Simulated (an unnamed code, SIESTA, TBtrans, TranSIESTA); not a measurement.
# Green-function transport: In chain with one bond drawn out by 0.5 Å, part 3 of 4

Which level of theory is enough for the transmission of In chain with one bond drawn out by 0.5 Å? The current runs along the third cell vector; the first and last atoms are layers of the leads.

SIESTA 5.4.2, TranSIESTA 5.4.2, TBtrans 5.4.2 and the unnamed code; PBE, numerical atomic orbitals (DZP), PseudoDojo norm-conserving files converted to PSML; other levels are named step by step (the session's first sound run).

So far, transmission at the Fermi level: step 4 (T(E) at 0 V, case PBE, DZP) 2.64; step 5 (unnamed code, PBE, case plane waves) 2.76. Also open channels of the lead: step 4 3.00.

## 6. Self-consistent junction, 0 V, case basis SZP

This step: PBE, numerical atomic orbitals (SZP), PseudoDojo norm-conserving files converted to PSML; open system by non-equilibrium Green functions (TranSIESTA 5.4.2).

Changed here: basis SZP. A smaller basis is cheaper as a rule and a larger one more complete; the conductance shows what that is worth. The electrode was run again at this level first.

The input, DEV.fdf:

```
SystemLabel DEV
NumberOfAtoms 10
NumberOfSpecies 1
%block ChemicalSpeciesLabel
  1 49 In
%endblock ChemicalSpeciesLabel
LatticeConstant 1.0 Ang
%block LatticeVectors
  9.000000 0.000000 0.000000
  0.000000 9.000000 0.000000
  0.000000 0.000000 30.000000
%endblock LatticeVectors
AtomicCoordinatesFormat Ang
%block AtomicCoordinatesAndAtomicSpecies
  4.500000 4.500000 1.475000 1
  4.500000 4.500000 4.425000 1
  4.500000 4.500000 7.375000 1
  4.500000 4.500000 10.325000 1
  4.500000 4.500000 13.275000 1
  4.500000 4.500000 16.725000 1
  4.500000 4.500000 19.675000 1
  4.500000 4.500000 22.625000 1
  4.500000 4.500000 25.575000 1
  4.500000 4.500000 28.525000 1
%endblock AtomicCoordinatesAndAtomicSpecies
XC.Functional GGA
XC.Authors PBE
PAO.BasisSize SZP
PAO.EnergyShift 0.01 Ry
PAO.SplitNorm 0.15
Mesh.Cutoff 250 Ry
ElectronicTemperature 300 K
Spin non-polarized
MaxSCFIterations 200
SCF.MustConverge true
SCF.DM.Tolerance 0.002
SCF.H.Tolerance 0.03 eV
TS.SCF.DM.Tolerance 0.0001
TS.SCF.H.Tolerance 2.205e-04 Ry
SCF.Mixer.Method Pulay
SCF.Mixer.Weight 0.1
SCF.Mixer.History 10
WriteMullikenPop 1
%block kgrid.MonkhorstPack
  1 0 0 0.0
  0 1 0 0.0
  0 0 5 0.0
%endblock kgrid.MonkhorstPack
%block TS.Elecs
  Left
  Right
%endblock TS.Elecs
%block TS.Elec.Left
  HS ELEC.TSHS
  DM-init bulk
  chemical-potential Left
  semi-inf-direction -A3
  electrode-position 1
  bulk true
  Eta 0.0001 eV
  Out-of-core true
  tbt.Out-of-core false
%endblock TS.Elec.Left
%block TS.Elec.Right
  HS ELEC.TSHS
  DM-init bulk
  chemical-potential Right
  semi-inf-direction +A3
  electrode-position end -1
  bulk true
  Eta 0.0001 eV
  Out-of-core true
  tbt.Out-of-core false
%endblock TS.Elec.Right
%block TS.ChemPots
  Left
  Right
%endblock TS.ChemPots
%block TS.ChemPot.Left
  mu V/2
  contour.eq
    begin
      C-Left
      T-Left
    end
%endblock TS.ChemPot.Left
%block TS.Contour.C-Left
  part circle
  from -40.0 eV + V/2 to -10 kT + V/2
  points 25
  method g-legendre
%endblock TS.Contour.C-Left
%block TS.Contour.T-Left
  part tail
  from prev to inf
  points 10
  method g-fermi
%endblock TS.Contour.T-Left
%block TS.ChemPot.Right
  mu -V/2
  contour.eq
    begin
      C-Right
      T-Right
    end
%endblock TS.ChemPot.Right
%block TS.Contour.C-Right
  part circle
  from -40.0 eV - V/2 to -10 kT - V/2
  points 25
  method g-legendre
%endblock TS.Contour.C-Right
%block TS.Contour.T-Right
  part tail
  from prev to inf
  points 10
  method g-fermi
%endblock TS.Contour.T-Right
TS.Elecs.Neglect.Principal true
TS.Contours.Eq.Pole 2.5 eV
%block TS.Contours.nEq
  neq
%endblock TS.Contours.nEq
%block TS.Contour.nEq.neq
  part line
  from -|V|/2 - 5 kT to |V|/2 + 5 kT
  delta 0.02 eV
  method mid-rule
%endblock TS.Contour.nEq.neq
SaveElectrostaticPotential true
DM.UseSaveDM true
SolutionMethod transiesta
TS.Voltage 0 eV
TS.SCF.dQ.Converge false
TS.Contours.nEq.Eta 0.005 eV
```

On the command line:

```bash
> OMP_NUM_THREADS=1 mpirun -n 2 siesta DEV.fdf > szp.scf0.out
```

The program printed:

```text
[...]
initatomlists: Number of atoms, orbitals, and projectors:     10   140   180
siesta: k-grid: Number of k-points = 3
ts: Voltage                                         =    0.0000 Volts
Attempting to read DM, EDM from TSDE file... Failed...
Attempting to read DM from file... Failed...
InitMesh: MESH = 90 x 90 x 288 = 2332800
[...]
iscf     Eharris(eV)        E_KS(eV)     FreeEng(eV)     dDmax    Ef(eV) dHmax(eV)
[...]
ts-scf:   10   -22484.665401   -22484.720966   -22484.720966  0.001758 -3.455795  0.002218
[...]
ts-q:    51.333    38.363     0.653    38.363     0.653  0.257E-02
ts-scf:   13   -22484.722140   -22484.721363   -22484.721363  0.000027 -3.455795  0.000134
[...]
SCF Convergence by DM+H criterion
max |DM_out - DM_in|         :     0.0000273883
max |H_out - H_in|      (eV) :     0.0001343544
     Q(TS) - Q(dev)          :     0.0025709015
SCF cycle converged after 13 iterations
Total charge                  [Q]  :    130.00257
Excess charge                [dQ]  :  2.57090E-03
siesta:         Total =  -18057.133270
siesta:         Fermi =      -3.455795
dhscf: Vacuum level (max, mean) =    0.006289   -0.058491 eV
Job completed
```

The open region is not held to a fixed charge; it ends 0.0026 electron over neutrality, which is small.

## 7. Transmission at zero bias, case basis SZP

This step: PBE, numerical atomic orbitals (SZP), PseudoDojo norm-conserving files converted to PSML; open system by non-equilibrium Green functions (TBtrans 5.4.2).

The input, TBT.fdf:

```
TS.Voltage 0 eV
%block TBT.k
  1 0 0 0.0
  0 1 0 0.0
  0 0 1 0.0
%endblock TBT.k
%block TBT.Contour.line
  from -2.0125 eV to 2.0125 eV
  delta 0.025 eV
  method mid-rule
%endblock TBT.Contour.line
TBT.T.Bulk true
TBT.DOS.Gf true
TBT.T.Eig 3
TBT.Elecs.Eta 0.0001 eV
TBT.DOS.A true
TBT.Current.Orb true
%include DEV.fdf
```

On the command line:

```bash
> OMP_NUM_THREADS=1 mpirun -n 2 tbtrans TBT.fdf > szp.tbt0.out
```

The program printed:

```text
[set-up: chosen lines alone; mixer, timer, moment and ruler lines and repeats of a warning are left out throughout]
                           *  WELCOME TO TBtrans  *
reinit: Reading from file TBT.fdf
reinit: System Label: DEV
tbt: Number of transport k-points = 1
tbt: Electronic temperature (reference)             =  300.0000 K
tbt: No applied bias
tbt:           >> Electrodes <<
tbt: >> Left
tbt:   Chemical shift                               =    0.000000 eV
tbt:   Electronic temperature                       =  300.000000 K
[...]
tbt:   Chemical shift                               =    0.000000 eV
tbt:   Electronic temperature                       =  300.000000 K
tbt:   Electrode self-energy imaginary Eta          =  0.1000E-03 eV
ts:              >> TBtrans contour <<
 Left principal cell is perfect!
 Right principal cell is perfect!
Region (4): [A]-device
  [ 4 -- 7 ]
  [ 1 -- 3 ]
  [ 4 -- 5 ]
  [ 8 -- 10 ]
  [ 6 -- 7 ]
Region (3): [TRI] device region
tbt: Estimated file size of DEV.TBT.nc: 1.650 MB
[...]
Currents (ensure entire Fermi function window):
Left -> Right, V [V] / I [A]:  0.00000     V /  0.00000     A
Left -> Right, V [V] / P [W]:  0.00000     V /  0.00000     W
```

One spin; set to 0 where a lead has no channel. Transmission against energy, zero at the Fermi level:

| energy (eV) | transmission |
| --- | --- |
| -2.000 | 0.419 |
| -1.800 | 0 |
| -1.600 | 0 |
| -1.400 | 0 |
| -1.200 | 0.919 |
| -1.000 | 0.938 |
| -0.800 | 0.937 |
| -0.600 | 0.936 |
| -0.400 | 0.935 |
| -0.200 | 0.936 |
| -0.050 | 2.65 |
| 0.000 | 2.64 |
| 0.200 | 2.56 |
| 0.400 | 2.50 |
| 0.600 | 2.47 |
| 0.800 | 2.46 |
| 1.000 | 2.46 |
| 1.200 | 2.47 |
| 1.400 | 2.49 |
| 1.600 | 2.50 |
| 1.800 | 2.51 |
| 2.000 | 2.51 |

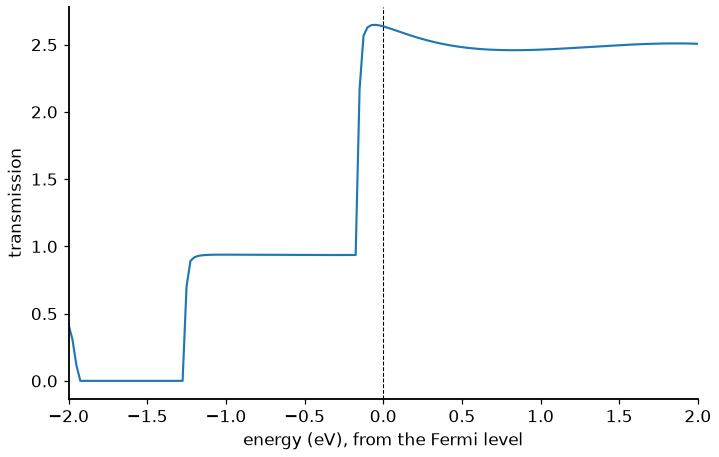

Transmission against energy.

The conductance is 2.63 G0, within 0.5 % of that of the case PBE, DZP. The largest eigenchannels at the Fermi level pass 0.94, 0.85 and 0.85.

## 8. Self-consistent junction, 0 V, case basis TZP, energy shift 0.002 Ry

This step: PBE, numerical atomic orbitals (TZP), PseudoDojo norm-conserving files converted to PSML; open system by non-equilibrium Green functions (TranSIESTA 5.4.2).

Changed here: basis TZP, energy shift 0.002 Ry. A smaller basis is cheaper as a rule and a larger one more complete; the conductance shows what that is worth. The electrode was run again at this level first.

Changes to DEV.fdf since step 6:

```diff
@@ -27,4 +27,4 @@
 XC.Authors PBE
-PAO.BasisSize SZP
-PAO.EnergyShift 0.01 Ry
+PAO.BasisSize TZP
+PAO.EnergyShift 0.002 Ry
 PAO.SplitNorm 0.15
```

On the command line:

```bash
> OMP_NUM_THREADS=1 mpirun -n 2 siesta DEV.fdf > long.scf0.out
```

The program printed:

```text
[...]
initatomlists: Number of atoms, orbitals, and projectors:     10   220   180
siesta: k-grid: Number of k-points = 3
ts: Voltage                                         =    0.0000 Volts
Attempting to read DM, EDM from TSDE file... Failed...
Attempting to read DM from file... Failed...
InitMesh: MESH = 90 x 90 x 288 = 2332800
[...]
iscf     Eharris(eV)        E_KS(eV)     FreeEng(eV)     dDmax    Ef(eV) dHmax(eV)
[...]
ts-scf:   10   -22467.650417   -22467.484010   -22467.484010  0.007282 -3.613853  0.039358
[...]
ts-q:    51.243    38.255     0.753    38.255     0.753  0.362E-02
ts-scf:   13   -22467.554397   -22467.552824   -22467.552824  0.000076 -3.613853  0.001339
[...]
SCF Convergence by DM+H criterion
max |DM_out - DM_in|         :     0.0000758424
max |H_out - H_in|      (eV) :     0.0013394378
     Q(TS) - Q(dev)          :     0.0036178081
SCF cycle converged after 13 iterations
Total charge                  [Q]  :    130.00362
Excess charge                [dQ]  :  3.61781E-03
siesta:         Total =  -18067.503213
siesta:         Fermi =      -3.613853
dhscf: Vacuum level (max, mean) =   -0.093867   -0.139756 eV
Job completed
```

The open region is not held to a fixed charge; it ends 0.0036 electron over neutrality, which is small.

## 9. T(E) at 0 V, case basis TZP, energy shift 0.002 Ry

This step: PBE, numerical atomic orbitals (TZP), PseudoDojo norm-conserving files converted to PSML; open system by non-equilibrium Green functions (TBtrans 5.4.2).

TBT.fdf is that of step 7.

On the command line:

```bash
> OMP_NUM_THREADS=1 mpirun -n 2 tbtrans TBT.fdf > long.tbt0.out
```

The program printed:

```text
[set-up: chosen lines alone; mixer, timer, moment and ruler lines and repeats of a warning are left out throughout]
                           *  WELCOME TO TBtrans  *
reinit: Reading from file TBT.fdf
reinit: System Label: DEV
tbt: Number of transport k-points = 1
tbt: Electronic temperature (reference)             =  300.0000 K
tbt: No applied bias
tbt:           >> Electrodes <<
tbt: >> Left
tbt:   Chemical shift                               =    0.000000 eV
tbt:   Electronic temperature                       =  300.000000 K
[...]
Overlap          :  S(64,1208)|@R=2 =   0.00
 Right principal cell is extending out with 64 elements:
    Atom 1 connects with atom 3
    Orbital 20 connects with orbital 64
    Hamiltonian value: |H(20,1846)|@R=-2 =  0.326E-03 eV
    Overlap          :  S(20,1846)|@R=-2 =   0.00
Region (4): [A]-device
  [ 4 -- 7 ]
  [ 1 -- 3 ]
  [ 4 -- 7 ]
  [ 8 -- 10 ]
  [ 4 -- 7 ]
Region (2): [TRI] device region
tbt: Estimated file size of DEV.TBT.nc: 8.143 MB
[...]
Currents (ensure entire Fermi function window):
Left -> Right, V [V] / I [A]:  0.00000     V /  0.00000     A
Left -> Right, V [V] / P [W]:  0.00000     V /  0.00000     W
```

One spin; set to 0 where a lead has no channel. Table of transmission by energy, zero at the Fermi level:

| energy (eV) | transmission |
| --- | --- |
| -2.0000 | 0.244 |
| -1.7500 | 0 |
| -1.5000 | 0 |
| -1.2500 | 0.861 |
| -1.0000 | 0.934 |
| -0.7500 | 0.930 |
| -0.5000 | 0.928 |
| -0.2500 | 0.927 |
| -0.0500 | 2.64 |
| 0.0000 | 2.63 |
| 0.2500 | 2.57 |
| 0.5000 | 2.54 |
| 0.7500 | 2.52 |
| 1.0000 | 2.52 |
| 1.2500 | 2.53 |
| 1.5000 | 2.53 |
| 1.7500 | 2.53 |
| 2.0000 | 2.51 |

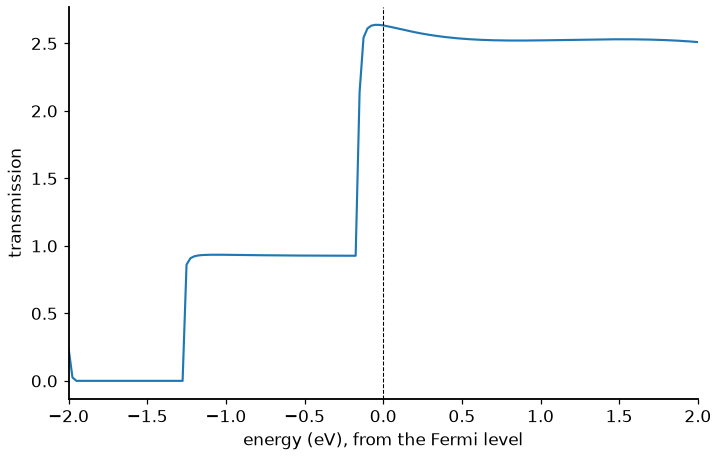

Transmission, plotted against energy.

The conductance is 2.62 G0, within 0.5 % of that of the case PBE, DZP. The largest eigenchannels at the Fermi level pass 0.93, 0.85 and 0.85.

## 10. Self-consistent junction, 0 V, case basis DZ

This step: PBE, numerical atomic orbitals (DZ), PseudoDojo norm-conserving files converted to PSML; open system by non-equilibrium Green functions (TranSIESTA 5.4.2).

Changed here: basis DZ. A smaller basis is cheaper as a rule and a larger one more complete; the conductance shows what that is worth. The electrode was run again at this level first.

Changes to DEV.fdf since step 8:

```diff
@@ -27,4 +27,4 @@
 XC.Authors PBE
-PAO.BasisSize TZP
-PAO.EnergyShift 0.002 Ry
+PAO.BasisSize DZ
+PAO.EnergyShift 0.01 Ry
 PAO.SplitNorm 0.15
```

On the command line:

```bash
> OMP_NUM_THREADS=1 mpirun -n 2 siesta DEV.fdf > dz.scf0.out
```

The program printed:

```text
[...]
initatomlists: Number of atoms, orbitals, and projectors:     10   130   180
siesta: k-grid: Number of k-points = 3
ts: Voltage                                         =    0.0000 Volts
Attempting to read DM, EDM from TSDE file... Failed...
Attempting to read DM from file... Failed...
InitMesh: MESH = 90 x 90 x 288 = 2332800
[...]
iscf     Eharris(eV)        E_KS(eV)     FreeEng(eV)     dDmax    Ef(eV) dHmax(eV)
[...]
ts-scf:    9   -22534.009034   -22534.021586   -22534.021586  0.000581 -3.109834  0.004570
[...]
ts-q:    51.263    38.263     0.740    38.263     0.740  0.627E-02
ts-scf:   12   -22534.022186   -22534.023045   -22534.023045  0.000079 -3.109834  0.001144
[...]
SCF Convergence by DM+H criterion
max |DM_out - DM_in|         :     0.0000789648
max |H_out - H_in|      (eV) :     0.0011437692
     Q(TS) - Q(dev)          :     0.0062749032
SCF cycle converged after 12 iterations
Total charge                  [Q]  :    130.00627
Excess charge                [dQ]  :  6.27490E-03
siesta:         Total =  -18052.415762
siesta:         Fermi =      -3.109834
dhscf: Vacuum level (max, mean) =   -0.040247   -0.096398 eV
Job completed
```

The open region is not held to a fixed charge; it ends 0.0063 electron over neutrality, which is small.

## 11. T(E) at 0 V, case basis DZ

This step: PBE, numerical atomic orbitals (DZ), PseudoDojo norm-conserving files converted to PSML; open system by non-equilibrium Green functions (TBtrans 5.4.2).

TBT.fdf is that of step 9.

On the command line:

```bash
> OMP_NUM_THREADS=1 mpirun -n 2 tbtrans TBT.fdf > dz.tbt0.out
```

The program printed:

```text
[set-up: chosen lines alone; mixer, timer, moment and ruler lines and repeats of a warning are left out throughout]
                           *  WELCOME TO TBtrans  *
reinit: Reading from file TBT.fdf
reinit: System Label: DEV
tbt: Number of transport k-points = 1
tbt: Electronic temperature (reference)             =  300.0000 K
tbt: No applied bias
tbt:           >> Electrodes <<
tbt: >> Left
tbt:   Chemical shift                               =    0.000000 eV
tbt:   Electronic temperature                       =  300.000000 K
[...]
tbt:   Chemical shift                               =    0.000000 eV
tbt:   Electronic temperature                       =  300.000000 K
tbt:   Electrode self-energy imaginary Eta          =  0.1000E-03 eV
ts:              >> TBtrans contour <<
 Left principal cell is perfect!
 Right principal cell is perfect!
Region (4): [A]-device
  [ 4 -- 7 ]
  [ 1 -- 3 ]
  [ 4 -- 5 ]
  [ 8 -- 10 ]
  [ 6 -- 7 ]
Region (3): [TRI] device region
tbt: Estimated file size of DEV.TBT.nc: 1.420 MB
[...]
Currents (ensure entire Fermi function window):
Left -> Right, V [V] / I [A]:  0.00000     V /  0.00000     A
Left -> Right, V [V] / P [W]:  0.00000     V /  0.00000     W
```

One spin; set to 0 where a lead has no channel. The transmission by energy, zero at the Fermi level:

| energy (eV) | transmission |
| --- | --- |
| -2.000 | 0.769 |
| -1.800 | 0.694 |
| -1.600 | 0 |
| -1.400 | 0 |
| -1.200 | 0.905 |
| -1.000 | 0.930 |
| -0.800 | 0.926 |
| -0.600 | 0.924 |
| -0.400 | 0.923 |
| -0.200 | 0.924 |
| -0.025 | 2.63 |
| 0.000 | 2.63 |
| 0.200 | 2.60 |
| 0.400 | 2.57 |
| 0.600 | 2.55 |
| 0.800 | 2.54 |
| 1.000 | 2.54 |
| 1.200 | 2.54 |
| 1.400 | 2.54 |
| 1.600 | 2.53 |
| 1.800 | 2.51 |
| 2.000 | 2.49 |

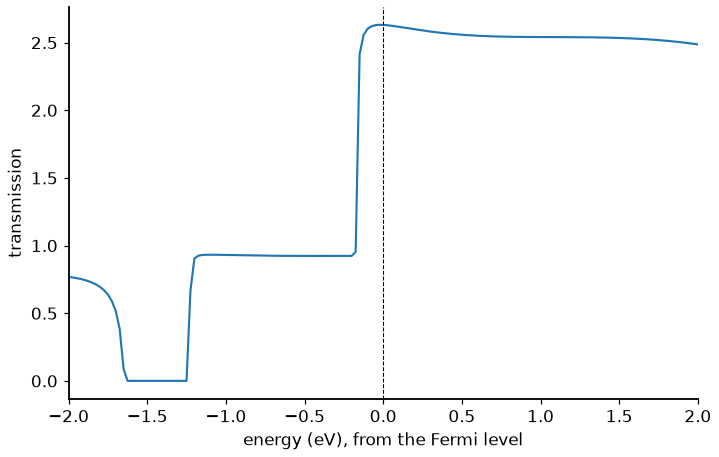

Transmission, plotted against energy.

The conductance is 2.62 G0, within 0.5 % of that of the case PBE, DZP. The largest eigenchannels at the Fermi level pass 0.92, 0.85 and 0.85.

## 12. The junction at zero bias, case periodic cell

This step: PBE, numerical atomic orbitals (DZP), PseudoDojo norm-conserving files converted to PSML; periodic run of the junction (SIESTA 5.4.2).

Changed here: periodic cell. A periodic run needs no contour and no self-energies in its cycle; at zero bias it agrees with the open one where the leads screen well.

Changes to DEV.fdf since step 10:

```diff
@@ -27,3 +27,3 @@
 XC.Authors PBE
-PAO.BasisSize DZ
+PAO.BasisSize DZP
 PAO.EnergyShift 0.01 Ry
@@ -35,6 +35,4 @@
 SCF.MustConverge true
-SCF.DM.Tolerance 0.002
-SCF.H.Tolerance 0.03 eV
-TS.SCF.DM.Tolerance 0.0001
-TS.SCF.H.Tolerance 2.205e-04 Ry
+SCF.DM.Tolerance 0.0001
+SCF.H.Tolerance 0.001 eV
 SCF.Mixer.Method Pulay
@@ -131,5 +129,3 @@
 DM.UseSaveDM true
-SolutionMethod transiesta
-TS.Voltage 0 eV
-TS.SCF.dQ.Converge false
-TS.Contours.nEq.Eta 0.005 eV
+SolutionMethod diagon
+TS.HS.Save true
```

On the command line:

```bash
> OMP_NUM_THREADS=1 mpirun -n 2 siesta DEV.fdf > periodic.scf0.out
```

The program printed:

```text
[...]
initatomlists: Number of atoms, orbitals, and projectors:     10   180   180
siesta: k-grid: Number of k-points = 3
Attempting to read DM from file... Failed...
InitMesh: MESH = 90 x 90 x 288 = 2332800
[...]
iscf     Eharris(eV)        E_KS(eV)     FreeEng(eV)     dDmax    Ef(eV) dHmax(eV)
[...]
scf:   14   -18058.752905   -18058.753349   -18058.824319  0.000382 -3.206619  0.086884
   scf:   15   -18058.751088   -18058.753287   -18058.824493  0.002370 -3.207158  0.075104
   scf:   16   -18058.753946   -18058.753831   -18058.824957  0.001042 -3.206606  0.002232
   scf:   17   -18058.753832   -18058.753832   -18058.824957  0.000048 -3.206565  0.000901
[...]
SCF Convergence by DM+H criterion
max |DM_out - DM_in|         :     0.0000484994
max |H_out - H_in|      (eV) :     0.0009006403
SCF cycle converged after 17 iterations
siesta:         Total =  -18058.753832
siesta:         Fermi =      -3.206565
dhscf: Vacuum level (max, mean) =    0.118933    0.060421 eV
Job completed
```

Counted from each run's Fermi level, the end layer's on-site energies lie 0.0057 eV from those of the bulk electrode, a small step on average.

(Continued in part 4 of 4.)

[Logs are printed without paths, hosts, clocks, repeated set-up lines and the standing remarks that a program may print on its own settings, such as how far it seeks lower states.]

[Hosts, paths, dates, database ids (printed as entryN), source tags and the programs' standing remarks are cut or masked in the printed files.]

[The hand estimate by Mott's formula is printed only where it lies within 25 % of the full integral.]
